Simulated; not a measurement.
# Run report: Al₃₁MgN₃₂ (charge +1), geometry relaxation (part 1 of 3)

Al₃₁MgN₃₂ (defect cell, 64 atoms in the cell, total charge +1), computed with DFT, PBEsol, PAW, plane waves.

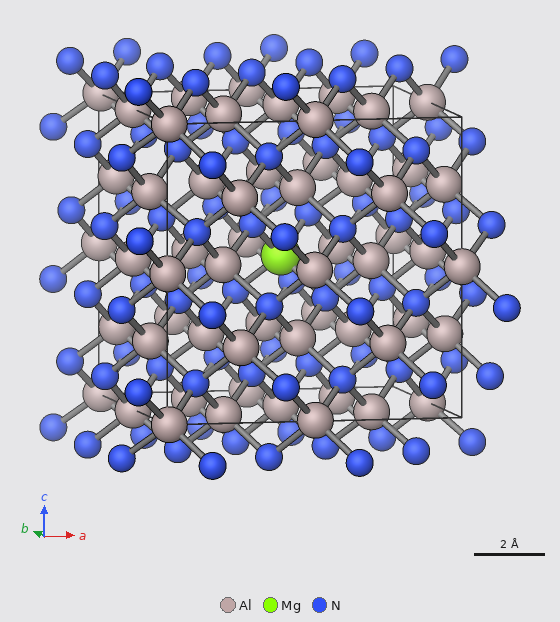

*The starting structure (ball-and-stick view of the cell of the calculation, seen slightly off an axis; bonded neighbours outside the cell are drawn too).*

Near neighbours in the crystal (not all of them lie inside the picture): Al has 4 N at 1.80 to 1.95 Å; Mg has 4 N at 1.88 to 1.94 Å; N has 4 Al at 1.80 to 1.95 Å; N has 3 Al at 1.82 to 1.94 Å and 1 Mg at 1.88 to 1.94 Å.

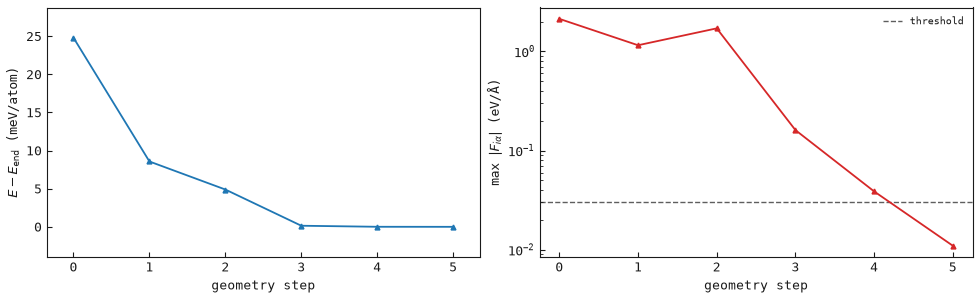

*Progress of the relaxation, step by step (the first geometry is step 0 here and step 1 in the log).*

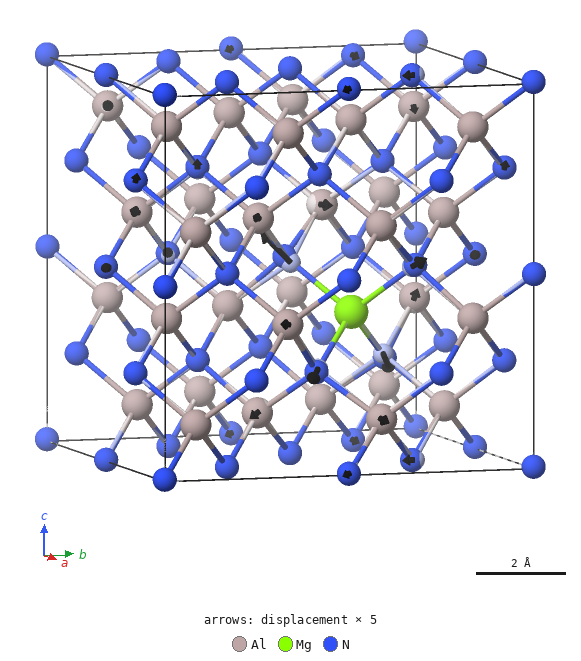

*Start (faint) and end (solid) with the displacements as black arrows, magnified 5 times (ball-and-stick view of the cell of the calculation (origin shifted), seen slightly off an axis).*

The atom that moves furthest is N42 (0.21 Å). Largest moves by element: N 0.21 Å, Al 0.07 Å, Mg 0.03 Å. The lattice vectors keep their values. Among the contacts that change: Mg32–N51 1.883 → 2.070 Å, Mg32–N42 1.891 → 2.069 Å, Mg32–N61 1.938 → 2.068 Å, Mg32–N40 1.875 → 1.990 Å. Among the angles that change: N42–Al19–N58 113.5° → 103.5°, Al19–N42–Al29 105.6° → 113.3°, Al9–N42–Mg32 113.0° → 105.6°. After 5 geometry steps the energy has fallen by 24.8 meV per atom. The largest force component goes from 2.1 to 0.011 eV/Å. (Atoms are counted from 1 in the order of the input.)

These pictures come from the run below.

### Input
```yaml
crystal:
  lattice:
    - [8.755444, 0.000000, 0.000000]
    - [0.000000, 8.755444, 0.000000]
    - [0.000000, 0.000000, 8.755444]
  atoms:
    - { symbol: Al, position: [0.006270, 0.997921, 0.000187] }
    - { symbol: Al, position: [0.001806, 0.001998, 0.501813] }
    - { symbol: Al, position: [0.999391, 0.498360, 0.997334] }
    - { symbol: Al, position: [0.000536, 0.500013, 0.502500] }
    - { symbol: Al, position: [0.503147, 0.001227, 0.002954] }
    - { symbol: Al, position: [0.500351, 0.000226, 0.502454] }
    - { symbol: Al, position: [0.502202, 0.500780, 0.003008] }
    - { symbol: Al, position: [0.249582, 0.251701, 0.002218] }
    - { symbol: Al, position: [0.246891, 0.249846, 0.500633] }
    - { symbol: Al, position: [0.248651, 0.749750, 0.004494] }
    - { symbol: Al, position: [0.250403, 0.749893, 0.496708] }
    - { symbol: Al, position: [0.751528, 0.248408, 0.999514] }
    - { symbol: Al, position: [0.751040, 0.254046, 0.501771] }
    - { symbol: Al, position: [0.750423, 0.749610, 0.999852] }
    - { symbol: Al, position: [0.749271, 0.751190, 0.499656] }
    - { symbol: Al, position: [0.250454, 0.000680, 0.250125] }
    - { symbol: Al, position: [0.247345, 0.005832, 0.747939] }
    - { symbol: Al, position: [0.247373, 0.499405, 0.248601] }
    - { symbol: Al, position: [0.249679, 0.494945, 0.753539] }
    - { symbol: Al, position: [0.749746, 0.002209, 0.253380] }
    - { symbol: Al, position: [0.754042, 0.997587, 0.751783] }
    - { symbol: Al, position: [0.747681, 0.498954, 0.250371] }
    - { symbol: Al, position: [0.753131, 0.503457, 0.748678] }
    - { symbol: Al, position: [0.000717, 0.250891, 0.252949] }
    - { symbol: Al, position: [0.998854, 0.253326, 0.749789] }
    - { symbol: Al, position: [0.002428, 0.750187, 0.248494] }
    - { symbol: Al, position: [0.000549, 0.751390, 0.750005] }
    - { symbol: Al, position: [0.501270, 0.251724, 0.250870] }
    - { symbol: Al, position: [0.501075, 0.252851, 0.750618] }
    - { symbol: Al, position: [0.502351, 0.752671, 0.249163] }
    - { symbol: Al, position: [0.503799, 0.751837, 0.753551] }
    - { symbol: Mg, position: [0.502697, 0.504216, 0.499880], spin: 0.4 }
    - { symbol: N, position: [0.125160, 0.126021, 0.121732] }
    - { symbol: N, position: [0.129567, 0.122185, 0.625346] }
    - { symbol: N, position: [0.119916, 0.623179, 0.125288] }
    - { symbol: N, position: [0.125593, 0.624033, 0.622140] }
    - { symbol: N, position: [0.623337, 0.122239, 0.122558] }
    - { symbol: N, position: [0.625456, 0.127272, 0.623788] }
    - { symbol: N, position: [0.628915, 0.631849, 0.125167] }
    - { symbol: N, position: [0.624514, 0.626424, 0.626782], spin: 0.4 }
    - { symbol: N, position: [0.373340, 0.372754, 0.124090] }
    - { symbol: N, position: [0.376740, 0.376147, 0.619728], spin: 0.4 }
    - { symbol: N, position: [0.374282, 0.877114, 0.127707] }
    - { symbol: N, position: [0.369702, 0.876928, 0.627984] }
    - { symbol: N, position: [0.876583, 0.379039, 0.125436] }
    - { symbol: N, position: [0.873497, 0.373318, 0.625318] }
    - { symbol: N, position: [0.872876, 0.874155, 0.123514] }
    - { symbol: N, position: [0.876819, 0.872469, 0.626645] }
    - { symbol: N, position: [0.375615, 0.125244, 0.372005] }
    - { symbol: N, position: [0.374301, 0.124225, 0.870935] }
    - { symbol: N, position: [0.378175, 0.626828, 0.374594], spin: 0.4 }
    - { symbol: N, position: [0.377563, 0.625170, 0.871763] }
    - { symbol: N, position: [0.873310, 0.122673, 0.372184] }
    - { symbol: N, position: [0.873966, 0.123082, 0.878552] }
    - { symbol: N, position: [0.875029, 0.622749, 0.373146] }
    - { symbol: N, position: [0.874676, 0.623792, 0.872465] }
    - { symbol: N, position: [0.125256, 0.373716, 0.373480] }
    - { symbol: N, position: [0.123229, 0.377348, 0.876710] }
    - { symbol: N, position: [0.124130, 0.875942, 0.374142] }
    - { symbol: N, position: [0.124516, 0.873640, 0.873362] }
    - { symbol: N, position: [0.622462, 0.371618, 0.369269], spin: 0.4 }
    - { symbol: N, position: [0.624379, 0.373611, 0.876697] }
    - { symbol: N, position: [0.625773, 0.872471, 0.375315] }
    - { symbol: N, position: [0.624408, 0.876001, 0.871079] }
  symmetry: { detect: false }
kpoints:
  mp_grid: { grid: [1, 1, 1], shift: [0.25, 0.25, 0.25] }
hamiltonian:
  xc: pbesol
total_charge: 1
magnetization:
  spin_polarized: true
scf:
  occupations: { method: fermi_dirac, width: 0.01 }
relax:
  f_tol: 0.03
  max_steps: 80
  escape_saddle: false
  adjacent_minimum: "off"
output:
  forces: true
  eigenvalues: true
  populations: true
  charged_corrections: { epsilon: 8.5 }
```

Launch command:
```bash
dft run in.yaml --threads 8 --pin off --max-ram 17100MiB --runs-dir r --events-out ev --progress --plain
```

### Log
```
Pseudopotentials: kind: paw
Functional definition: PBEsol
  exchange = pbesol_x
  correlation = pbesol_c
Crystal: 64 atoms, lattice volume = 671.173 Å³
Basis set: ecut = 420 eV, 13205 PW (Γ), exchange–correlation on 120×120×120 points (8 copies of the dense FFT grid, shifted against one another)
Bands: 196, of which v1, the nominal top of the filled ones, is band 131 counted from 1 (130 counted from 0)
Symmetry: 1 space group operations
k-points: 1
Non-local potential: Al, projectors of the file, l = 0: 2, l = 1: 2, l = 2: 1
Non-local potential: Mg, projectors of the file, l = 0: 3, l = 1: 2, l = 2: 1
Non-local potential: N, projectors of the file, l = 0: 2, l = 1: 2, l = 2: 1
PAW form: soft (Blöchl's): semilocal exchange-correlation on the pseudo side does not see the compensation charge
PAW frozen core: Al, regenerated for the run's functional, and the local potential with it (the file was generated under x = pbe(κ = 0.804, μ = 0.2195149727645171), c = pbe(β = 0.06672455060314922))
PAW frozen core: Mg, regenerated for the run's functional, and the local potential with it (the file was generated under x = pbe(κ = 0.804, μ = 0.2195149727645171), c = pbe(β = 0.06672455060314922))
PAW frozen core: N, regenerated for the run's functional, and the local potential with it (the file was generated under x = pbe(κ = 0.804, μ = 0.2195149727645171), c = pbe(β = 0.06672455060314922))
PAW one-centre angular grid: Al, 110 points (default); XC on 64 Gauss nodes
PAW one-centre angular grid: Mg, 110 points (default); XC on 64 Gauss nodes
PAW one-centre angular grid: N, 110 points (default); XC on 64 Gauss nodes
Initial density: superposition of atomic densities (chi_scale 0.1, normalization cell, long waves kept (reshape's long-wave potential 0.24 eV rms))
Starting moments: Σ|m| = 2 μB on 5 of 64 sites
Initial wavefunctions: pseudopotential atomic-orbital guess
Functional: x = pbesol(κ = 0.804, μ = 0.12345679012345678), c = pbesol(β = 0.046)
```

A run of the PBEsol relaxation behind this (64 atoms in its input) took 4.5 s (wall time) on one NVIDIA GB200 GPU, with 8 threads of Arm Neoverse V2. The host was shared with other jobs. The program was a development build.
